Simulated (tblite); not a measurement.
**Molecular dynamics of C3HF7**

- system: C3HF7 (1,1,1,2,3,3,3-heptafluoropropane), SMILES FC(C(F)(F)F)C(F)(F)F
- method: GFN2-xTB Langevin dynamics, gas phase (tblite 0.8.0)

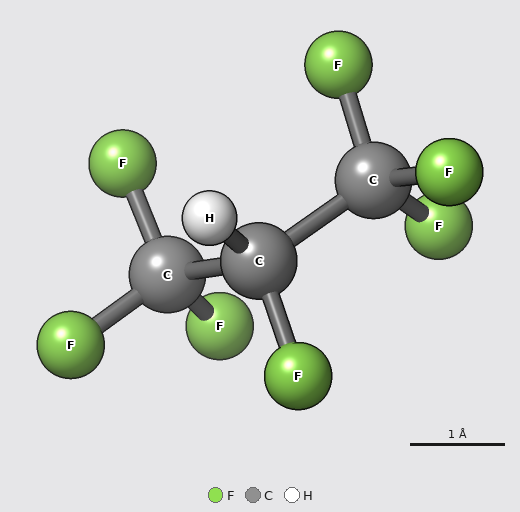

**Figure 1.** The starting structure (ball-and-stick view, seen at a tilt). Bond lengths as drawn: C–C 1.54 Å, C–F 1.33 to 1.36 Å and C–H 1.10 Å.

### The input
```
{"job": {"kind": "md", "xc": "GFN2-xTB", "basis": "xTB", "temperature": 300, "steps": 2000, "every": 50}, "charge": 0, "multiplicity": 1}
F      0.082437     0.066260    -1.794752
C      0.050239    -0.374370    -0.510804
C      1.263275     0.206240     0.248403
F      2.396102    -0.171735    -0.340854
F      1.295006    -0.253702     1.500420
F      1.254743     1.531117     0.300021
C     -1.296803     0.035826     0.123434
F     -1.467533     1.350166     0.164275
F     -2.307276    -0.485682    -0.569642
F     -1.389617    -0.429679     1.370229
H      0.124852    -1.471771    -0.516693
```

The first line tells a small driver script what to run in tblite; the rest is the geometry in Å.

Run on 1 CPU thread, shared host.

Launched with:
```bash
OMP_NUM_THREADS=1 python <driver script> task.json out
```

### The program's output
```
t/fs     T/K      E/eV
    0.0   263.2  -1089.86509
   25.0   174.1  -1089.61483
   50.0   145.9  -1089.44694
   75.0   194.3  -1089.64422
  100.0   262.1  -1089.68391
  125.0   176.0  -1089.44155
  150.0   219.3  -1089.42903
  175.0   196.7  -1089.41264
  200.0   309.9  -1089.54460
  225.0   315.8  -1089.45810
  250.0   256.6  -1089.50774
  275.0   270.0  -1089.51309
  300.0   257.3  -1089.48385
  325.0   365.2  -1089.66454
  350.0   251.3  -1089.65559
  375.0   205.8  -1089.48830
  400.0   364.2  -1089.52820
  425.0   291.9  -1089.51704
  450.0   328.6  -1089.55830
  475.0   333.5  -1089.28688
  500.0   460.0  -1089.43166
  525.0   327.1  -1089.37060
  550.0   342.1  -1089.43112
  575.0   299.1  -1089.29505
  600.0   485.3  -1089.49056
  625.0   380.4  -1089.39640
  650.0   331.2  -1089.50166
  675.0   272.2  -1089.46528
  700.0   295.4  -1089.59346
  725.0   323.7  -1089.45668
  750.0   306.9  -1089.47316
  775.0   331.3  -1089.58795
  800.0   276.3  -1089.43652
  825.0   443.5  -1089.53842
  850.0   386.8  -1089.41102
  875.0   416.4  -1089.49810
  900.0   277.2  -1089.28784
  925.0   278.7  -1089.38129
  950.0   334.0  -1089.40335
  975.0   325.6  -1089.44740
 1000.0   382.4  -1089.60633
```

### Trajectory as extended XYZ (Å, eV, eV/Å), 19 of the 41 frames kept, from step=0 to step=40
```
11
Properties=species:S:1:pos:R:3:forces:R:3 step=0 time_fs=0.0 energy=-1089.86509 temperature=263.2
F     0.0824    0.0663   -1.7948    0.0029   0.0007   0.0022
C     0.0502   -0.3744   -0.5108   -0.0003  -0.0021   0.0009
C     1.2633    0.2062    0.2484    0.0032   0.0019   0.0011
F     2.3961   -0.1717   -0.3409    0.0031  -0.0008  -0.0021
F     1.2950   -0.2537    1.5004    0.0027  -0.0029   0.0006
F     1.2547    1.5311    0.3000   -0.0070   0.0042  -0.0021
C    -1.2968    0.0358    0.1234   -0.0032   0.0025   0.0005
F    -1.4675    1.3502    0.1643    0.0024   0.0045  -0.0002
F    -2.3073   -0.4857   -0.5696   -0.0016  -0.0002  -0.0032
F    -1.3896   -0.4297    1.3702    0.0015  -0.0040   0.0002
H     0.1249   -1.4718   -0.5167   -0.0038  -0.0037   0.0022
11
Properties=species:S:1:pos:R:3:forces:R:3 step=2 time_fs=50.0 energy=-1089.44694 temperature=145.9
F     0.0613    0.0364   -1.7781    0.3391  -0.5306   1.2348
C     0.1213   -0.3920   -0.4317   -1.9197   0.7559  -2.4240
C     1.2721    0.1968    0.2502    1.6365   2.6010  -0.1292
F     2.4579   -0.1791   -0.2620   -0.5716   0.2739   0.0600
F     1.2774   -0.1248    1.5089    0.0863  -0.3071   1.2223
F     1.2158    1.5917    0.2057    0.3041  -1.4802  -0.0400
C    -1.2406    0.0227    0.1613   -1.3973  -0.9471  -1.3795
F    -1.5199    1.2853    0.1361    0.6320   1.4776   0.7083
F    -2.2767   -0.4617   -0.5963    0.6877  -0.6639  -0.1847
F    -1.4413   -0.5176    1.3335    0.2056   0.0186   1.1063
H     0.1999   -1.4527   -0.4094   -0.0029  -1.1981  -0.1743
11
Properties=species:S:1:pos:R:3:forces:R:3 step=4 time_fs=100.0 energy=-1089.68391 temperature=262.1
F     0.1484   -0.1360   -1.7474   -0.1908   0.3487  -0.6963
C     0.0939   -0.4045   -0.4299   -0.2758  -0.4832   0.0354
C     1.2734    0.2946    0.2239   -0.0790  -0.3849   1.9358
F     2.3686   -0.2067   -0.3131    0.4836   0.1558   0.1585
F     1.2731   -0.0199    1.5905    0.1710   0.1732  -1.4217
F     1.2986    1.6028    0.1719    0.0037   0.2014  -0.2636
C    -1.3044   -0.0154    0.1175    0.2112   0.8564  -0.1758
F    -1.4937    1.3145    0.2143    0.2869  -0.1672  -0.4789
F    -2.2523   -0.5005   -0.6577   -0.2740  -0.1664  -0.3825
F    -1.5164   -0.4533    1.3295    0.0892  -0.7755   0.9297
H     0.3047   -1.4953   -0.3602   -0.4261   0.2416   0.3593
11
Properties=species:S:1:pos:R:3:forces:R:3 step=7 time_fs=175.0 energy=-1089.41264 temperature=196.7
F     0.1864   -0.3221   -1.7549   -0.4149   0.0718   2.0378
C     0.0763   -0.4859   -0.3109    0.1909   0.8581  -2.8032
C     1.2600    0.2763    0.2662   -0.0294   0.9467  -2.2175
F     2.4089   -0.0215   -0.3873   -0.6585   0.0841   0.4610
F     1.3966    0.1236    1.5094    0.7294  -1.5270   3.2401
F     1.0533    1.5861    0.1816    0.1121   0.8620  -1.0490
C    -1.3128   -0.0090    0.1529    0.3867   0.1744   0.0818
F    -1.4627    1.3232    0.0909   -0.2222  -0.9110   0.1056
F    -2.2157   -0.6102   -0.6132   -0.2455   0.3157   0.2304
F    -1.5047   -0.4181    1.4290   -0.0254   0.3799  -0.6283
H     0.1402   -1.5383   -0.2203    0.1767  -1.2548   0.5414
11
Properties=species:S:1:pos:R:3:forces:R:3 step=9 time_fs=225.0 energy=-1089.45810 temperature=315.8
F     0.0689   -0.4586   -1.7498    0.0470   0.1828  -0.8364
C     0.1192   -0.4671   -0.4230   -0.4225  -0.5360   0.8279
C     1.1921    0.3811    0.1713    2.5034   0.7177   1.6993
F     2.4615    0.2926   -0.2942   -0.8027  -0.3629  -0.8303
F     1.4022    0.0073    1.4721   -0.7404  -0.1674  -0.1957
F     0.9414    1.6654    0.2272   -0.3928   0.6961  -0.2668
C    -1.2576   -0.0765    0.1803    0.0012  -0.5790  -1.7233
F    -1.5011    1.1845    0.0500   -0.4340   1.7008  -0.0106
F    -2.1981   -0.6944   -0.5996    0.3215  -0.0947   1.1179
F    -1.3379   -0.3761    1.4523   -0.3641  -0.5850   0.2844
H     0.2861   -1.4668   -0.0544    0.2833  -0.9725  -0.0663
11
Properties=species:S:1:pos:R:3:forces:R:3 step=11 time_fs=275.0 energy=-1089.51309 temperature=270.0
F     0.2830   -0.3930   -1.7326   -0.2663  -0.1865  -1.0814
C     0.1294   -0.4864   -0.4219   -1.2438  -0.8284   1.4343
C     1.2095    0.4233    0.2229   -0.6175  -1.0948   0.1605
F     2.3642    0.2559   -0.3643    0.9496  -0.3314  -0.6126
F     1.3535    0.0773    1.4842    0.2227  -0.2669   1.1408
F     0.9472    1.6922    0.1949   -0.4825   1.2826  -0.1819
C    -1.3299   -0.1187    0.1102    2.1442   1.5036   0.1990
F    -1.5232    1.2284    0.0105   -0.5692  -1.1742  -0.0767
F    -2.2755   -0.8152   -0.4429   -0.4614   0.0753  -0.2879
F    -1.2764   -0.4066    1.4200   -0.4608   0.0607  -0.0552
H     0.1490   -1.5697   -0.0505    0.7850   0.9601  -0.6389
11
Properties=species:S:1:pos:R:3:forces:R:3 step=13 time_fs=325.0 energy=-1089.66454 temperature=365.2
F     0.2058   -0.3791   -1.6866    0.0063  -0.0769  -0.3448
C     0.1094   -0.4432   -0.3590   -0.2568  -1.4597   2.1131
C     1.3087    0.3494    0.2974   -0.8322  -0.3539  -0.7548
F     2.4393    0.1100   -0.3571    0.0097  -0.2012   0.0338
F     1.4991    0.0347    1.5736   -0.1671   0.0533  -0.0949
F     1.0540    1.6365    0.1770    0.1150   0.6767   0.3524
C    -1.3374   -0.0325    0.1105    0.2974   0.6230  -0.1404
F    -1.6856    1.2196   -0.2295    0.1435  -0.6397   0.1099
F    -2.2073   -0.8805   -0.4380    0.0575   0.2147  -0.0041
F    -1.4781   -0.1404    1.4408    0.2616   0.0438  -0.3909
H     0.1354   -1.5342    0.0403    0.3652   1.1199  -0.8794
11
Properties=species:S:1:pos:R:3:forces:R:3 step=16 time_fs=400.0 energy=-1089.52820 temperature=364.2
F     0.0176   -0.2063   -1.7222    0.4382  -1.0231   0.5543
C     0.0805   -0.5317   -0.3705    0.8858   1.3370  -1.0116
C     1.2456    0.2722    0.2249    0.7298   1.0749   1.3013
F     2.4373   -0.0227   -0.3451   -1.1495   0.1729   0.6318
F     1.3019   -0.0088    1.5721    0.3855  -0.1173  -1.2233
F     1.0980    1.6228    0.2008    0.0717  -1.1409  -0.4181
C    -1.2458   -0.0105    0.1313   -1.0263  -1.3478   0.8656
F    -1.5575    1.1239   -0.4175   -0.1028   0.8239   0.1967
F    -2.2317   -0.8804   -0.2495    0.5323   0.3895   0.5893
F    -1.2487    0.0646    1.4857   -0.4224   0.1333  -0.9004
H     0.3054   -1.5661   -0.1075   -0.3424  -0.3025  -0.5855
11
Properties=species:S:1:pos:R:3:forces:R:3 step=18 time_fs=450.0 energy=-1089.55830 temperature=328.6
F     0.2491   -0.2808   -1.8345   -0.4653   0.6208   0.3097
C     0.0595   -0.4201   -0.4939    0.3410  -0.9986   0.3945
C     1.2338    0.2593    0.2902   -0.6295  -1.1011  -1.1692
F     2.3714   -0.1335   -0.2695    0.4679   0.1450   0.0455
F     1.2221   -0.1755    1.5336    0.3114   0.1500   0.5689
F     1.1493    1.5633    0.2360    0.1328   0.6161   0.2663
C    -1.2845    0.0912    0.1094    0.2021   0.2122  -0.1882
F    -1.6707    1.3044   -0.3629    0.6348  -0.8190   1.0016
F    -2.2584   -0.7300   -0.1931   -0.6997  -0.5584  -0.3052
F    -1.1917    0.0171    1.4773   -0.1633   0.8094  -1.2999
H     0.1186   -1.5467   -0.3599   -0.1323   0.9237   0.3761
11
Properties=species:S:1:pos:R:3:forces:R:3 step=20 time_fs=500.0 energy=-1089.43166 temperature=460.0
F     0.2109   -0.1464   -1.7116    0.0609   0.8051  -0.0512
C     0.0147   -0.4106   -0.3900    0.3537  -2.3366  -0.2650
C     1.2642    0.1162    0.3689    0.1585  -0.6976  -0.2716
F     2.3393   -0.2713   -0.3177    0.1860  -0.0326   0.0385
F     1.4961   -0.2661    1.6479   -0.7342   0.2480  -0.9404
F     1.1826    1.4203    0.2959    0.3277   0.9951   0.5044
C    -1.3126    0.1850    0.0734   -1.2220  -1.6069  -0.0658
F    -1.6098    1.3759   -0.3577    0.1594   0.3665  -0.0217
F    -2.2824   -0.6754   -0.4773    0.7239   1.0122   0.9847
F    -1.4313    0.1572    1.4203   -0.0164  -0.0744  -0.9690
H    -0.0516   -1.5673   -0.4742    0.0026   1.3213   1.0570
11
Properties=species:S:1:pos:R:3:forces:R:3 step=22 time_fs=550.0 energy=-1089.43112 temperature=342.1
F     0.2002   -0.2278   -1.6815   -0.2869  -0.5892   2.0451
C     0.0171   -0.4811   -0.2394    0.0376   1.0272  -3.1421
C     1.2873    0.1473    0.3618    0.5907  -0.6340   0.8240
F     2.3236   -0.2752   -0.3954   -0.4990   0.3253   0.4956
F     1.5072   -0.3444    1.6197   -0.2395   0.2167  -0.8348
F     1.3453    1.4569    0.4652   -0.2425  -0.1033  -0.2522
C    -1.3778    0.1043   -0.0007   -0.1660   1.4974   1.4955
F    -1.4143    1.3885   -0.3934   -0.0790  -0.4502  -0.6382
F    -2.4143   -0.5537   -0.4994    0.7387   0.0252  -0.2302
F    -1.6212    0.2271    1.3250    0.1399  -0.6060   0.0895
H     0.0494   -1.5469   -0.1266    0.0062  -0.7090   0.1478
11
Properties=species:S:1:pos:R:3:forces:R:3 step=24 time_fs=600.0 energy=-1089.49056 temperature=485.3
F     0.0993   -0.4373   -1.6314    0.3028   0.8047  -2.6092
C    -0.0092   -0.4474   -0.3246    1.0876  -0.6725   0.6799
C     1.3014    0.0780    0.3336   -1.1080   2.2464   0.7910
F     2.3974   -0.1304   -0.3231    0.3802  -0.5112  -0.5573
F     1.3726   -0.4863    1.5249    0.3119  -0.0981   0.4831
F     1.2898    1.4735    0.5593   -0.3157  -1.7516  -0.2682
C    -1.3231    0.1954    0.0393   -0.4027   1.3394  -0.2192
F    -1.4193    1.4425   -0.4771    0.0233  -0.4950   0.2666
F    -2.3022   -0.5191   -0.5034   -0.2335  -0.0786   0.1038
F    -1.5311    0.2908    1.3407   -0.0344  -0.1019   0.2115
H    -0.0788   -1.5171   -0.1636   -0.0113  -0.6816   1.1180
11
Properties=species:S:1:pos:R:3:forces:R:3 step=27 time_fs=675.0 energy=-1089.46528 temperature=272.2
F     0.3610   -0.3232   -1.6942   -0.7525  -0.3986   0.3361
C     0.0582   -0.5227   -0.3852   -0.5734  -0.4113   1.2275
C     1.1750    0.2102    0.4123    1.5656  -1.6185  -1.7592
F     2.3236   -0.0223   -0.3765   -0.9399   0.3964   1.2205
F     1.3852   -0.4399    1.5545    0.0126   0.7910   0.1359
F     1.0737    1.5076    0.5156   -0.1100  -0.1564   0.5472
C    -1.3277    0.0912    0.0256    0.9334   0.8573  -0.3598
F    -1.3309    1.3586   -0.4122   -0.5630  -0.1225  -0.2225
F    -2.3410   -0.5826   -0.4490   -0.4891  -0.2091  -0.5924
F    -1.5320    0.1735    1.3398    0.5068  -0.2884   0.2012
H     0.0109   -1.6283   -0.0753    0.4095   1.1600  -0.7345
11
Properties=species:S:1:pos:R:3:forces:R:3 step=29 time_fs=725.0 energy=-1089.45668 temperature=323.7
F     0.1169   -0.2691   -1.7777    0.9451  -0.3096  -0.3194
C     0.1493   -0.4733   -0.4530   -2.1547   2.3352   1.0583
C     1.2629    0.2291    0.3602   -0.3616   0.6862   0.0062
F     2.3902    0.0486   -0.3092    0.3534   0.5957   0.3545
F     1.3753   -0.3431    1.5660    0.0767  -0.1106  -0.3830
F     1.0186    1.5481    0.6455    0.5075  -1.1550  -0.7637
C    -1.2630    0.1091    0.0123    0.0897  -0.8484  -0.0060
F    -1.5283    1.3321   -0.4553    0.4385  -0.5140   0.8731
F    -2.2443   -0.6683   -0.4532    0.0300  -0.1256  -0.2949
F    -1.3476   -0.0432    1.3456   -0.0104   0.9443  -0.2285
H     0.1559   -1.4764   -0.1149    0.0857  -1.4982  -0.2967
11
Properties=species:S:1:pos:R:3:forces:R:3 step=31 time_fs=775.0 energy=-1089.58795 temperature=331.3
F     0.1715   -0.2384   -1.7310    0.0264  -0.0113  -1.8380
C     0.1169   -0.4466   -0.4402   -0.2084  -0.2373   1.6432
C     1.2992    0.2682    0.2631   -0.8969   0.4115   0.7609
F     2.4707    0.0900   -0.3060    0.1187  -0.6675   0.0275
F     1.2666   -0.2121    1.5236    0.7178  -0.0465  -0.0555
F     1.1704    1.5827    0.3777   -0.3530   0.3365  -0.0756
C    -1.2997   -0.0218    0.0780    0.3154   1.4130  -0.9139
F    -1.6390    1.2459   -0.2424    0.3096  -0.1722  -0.7940
F    -2.2297   -0.8133   -0.4085   -0.2569  -0.4691  -0.4077
F    -1.4142   -0.0071    1.3599    0.2407  -0.7293   2.0909
H     0.2234   -1.5204   -0.1645   -0.0135   0.1721  -0.4379
11
Properties=species:S:1:pos:R:3:forces:R:3 step=33 time_fs=825.0 energy=-1089.53842 temperature=443.5
F     0.1538   -0.2996   -1.6287    0.4598  -0.1989  -1.4811
C     0.0948   -0.4481   -0.3105    0.4515  -1.2480   0.6877
C     1.2384    0.3647    0.2955    1.1969  -0.0031  -0.9065
F     2.3975   -0.0729   -0.2727   -0.3634   0.4599  -0.8704
F     1.5128    0.1384    1.5366   -0.7284  -0.2131   2.1261
F     1.1182    1.6704    0.1307    0.0401   0.0960  -0.2474
C    -1.3078   -0.0388    0.0568   -0.9610  -0.8018   1.5819
F    -1.6364    1.1901   -0.2015    0.0044   0.9057  -0.5445
F    -2.2428   -0.8379   -0.4793    0.4016   0.0811  -0.1951
F    -1.4501   -0.1857    1.3888   -0.0385  -0.0610   0.3596
H     0.3091   -1.5325    0.0003   -0.4631   0.9832  -0.5105
11
Properties=species:S:1:pos:R:3:forces:R:3 step=36 time_fs=900.0 energy=-1089.28784 temperature=277.2
F     0.0190   -0.4187   -1.6550   -0.5573   0.2607   1.1838
C     0.0185   -0.3477   -0.2355    2.2772  -0.6584  -2.2150
C     1.3668    0.4033    0.0672   -3.2929  -0.2604   1.8248
F     2.3492   -0.2766   -0.3876    1.4276  -0.2970  -0.8820
F     1.4265    0.3475    1.4193    0.5760   0.4890   0.2700
F     1.3084    1.6439   -0.3086    0.7100   0.8403  -0.3313
C    -1.3630   -0.0074    0.2890    1.2691   0.7565   0.7472
F    -1.6260    1.3117    0.2619   -0.2242  -0.8080   0.0840
F    -2.1564   -0.6798   -0.4918   -1.4162  -0.1275   0.0114
F    -1.4614   -0.4399    1.5802   -0.2814   0.3966  -1.0053
H     0.3106   -1.3555    0.0564   -0.4879  -0.5918   0.3126
11
Properties=species:S:1:pos:R:3:forces:R:3 step=38 time_fs=950.0 energy=-1089.40335 temperature=334.0
F    -0.1319   -0.2679   -1.6935    0.0504   0.1419   0.1806
C    -0.0019   -0.4277   -0.3509    0.5834  -1.6011   0.0947
C     1.2846    0.3001    0.1170    1.5824   1.0367  -2.0732
F     2.4479   -0.3095   -0.3730   -1.7514   0.4014   0.7014
F     1.4112    0.4095    1.4021   -0.1026  -0.0984   0.5622
F     1.3817    1.5850   -0.4275   -0.4983  -1.6394   0.7599
C    -1.3074   -0.0028    0.3293   -1.1163  -0.3297   0.0957
F    -1.4944    1.3305    0.3884   -0.0281  -1.4324   0.1536
F    -2.3120   -0.5765   -0.4485    1.0110   0.9876   1.3931
F    -1.3984   -0.5576    1.5987    0.0030   0.9913  -1.7541
H     0.0552   -1.5812   -0.1733    0.2665   1.5422  -0.1139
11
Properties=species:S:1:pos:R:3:forces:R:3 step=40 time_fs=1000.0 energy=-1089.60633 temperature=382.4
F    -0.0631   -0.1054   -1.7490   -0.4779  -0.2159  -0.1773
C    -0.0367   -0.4960   -0.4418    1.5015   0.6883  -0.6106
C     1.2601    0.2662    0.0846   -0.9062   0.2166   1.0590
F     2.3589   -0.4367   -0.1466   -0.2235   0.1224   0.2487
F     1.1461    0.5070    1.4436    0.4560  -0.3366  -1.4683
F     1.3836    1.4505   -0.5208   -0.0441  -0.6072   0.3860
C    -1.3103   -0.0379    0.2871    1.3284  -0.2030  -0.4160
F    -1.2422    1.2741    0.4155   -0.8823   0.4991  -0.0656
F    -2.3800   -0.4418   -0.3914   -0.0370   0.3454   0.6306
F    -1.2593   -0.5479    1.5120   -0.7492  -0.3157   0.2061
H     0.0932   -1.5775   -0.4313    0.0342  -0.1933   0.2073
```

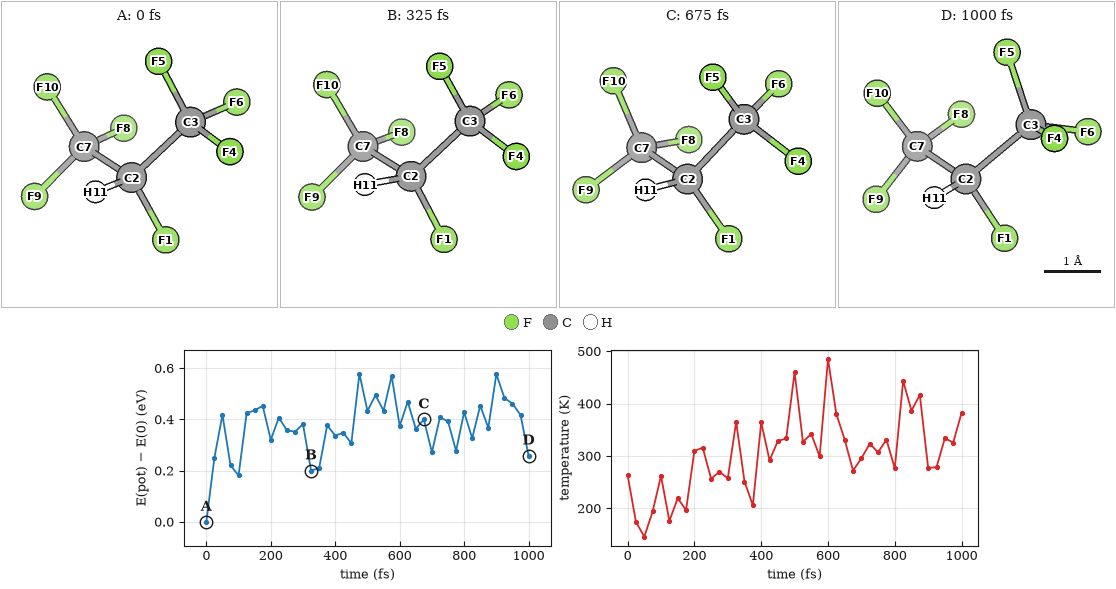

**Figure 2.** Frames of the molecular dynamics (ball-and-stick, seen at an oblique angle) above the curves, on which the letters mark them. The trajectory kept here has 41 frames over 1000 fs. The temperature starts at 263 K, ranges from 146 to 485 K and averages 346 K over the second half. The potential energy ends 0.259 eV above its first value. After an unweighted best fit of the last frame on the first, the root-mean-square displacement is 0.32 Å, and F5 has moved furthest (0.58 Å).

### Results in brief

| quantity | value |
| --- | --- |
| outcome | finished |
| mean temperature over the second half | 346 K |
| trajectory | 41 frames kept, 1000 fs |
| wall time | 34 s |
| peak memory | 0.18 GiB |
